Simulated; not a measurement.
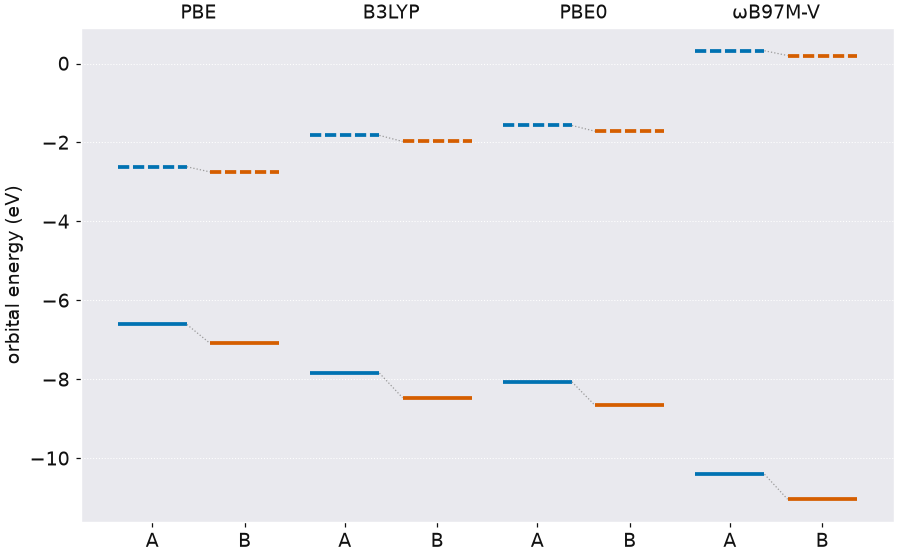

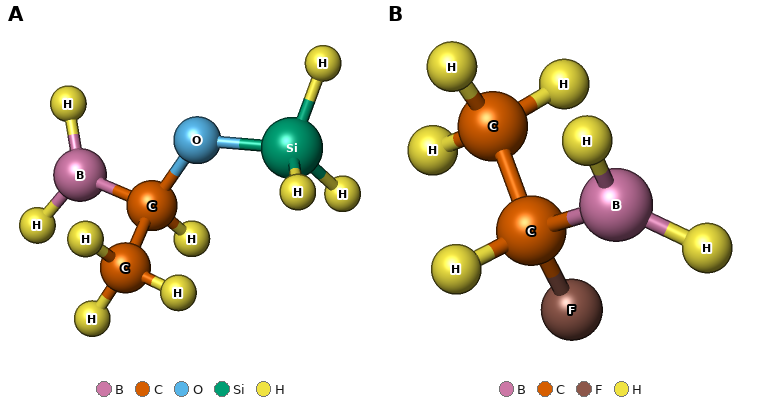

One change: A, C₂H₉BOSi (SMILES B[C@H](C)O[SiH3]), becomes B, C₂H₆BF (SMILES B[C@@H](C)F). SiH₃O (bound through O) on C is replaced by F. HOMO (solid) and LUMO (dashed) computed in def2-TZVPP at PBE0-D4/def2-TZVP geometries, both minima by their frequencies, gas phase. Empty levels above zero depend strongly on the basis.

Question: What does the change do to HOMO and LUMO?

Answer: PBE: the HOMO falls by 0.48 eV, the LUMO falls by 0.13 eV, and the separation goes from 3.99 to 4.34 eV. B3LYP: the HOMO falls by 0.62 eV, the LUMO falls by 0.15 eV, and the separation goes from 6.02 to 6.49 eV. PBE0: the HOMO falls by 0.60 eV, the LUMO falls by 0.15 eV, and the separation goes from 6.49 to 6.95 eV. ωB97M-V: the HOMO falls by 0.63 eV, the LUMO falls by 0.12 eV, and the separation goes from 10.73 to 11.24 eV.

Question: Do the functionals agree on the effect?

Answer: They agree on the direction for both levels; the HOMO shift lies between −0.63 and −0.48 eV and the LUMO shift between −0.15 and −0.12 eV, while the separations themselves differ by up to 6.9 eV between functionals.

Known limits of this run: one conformer of each flexible molecule.
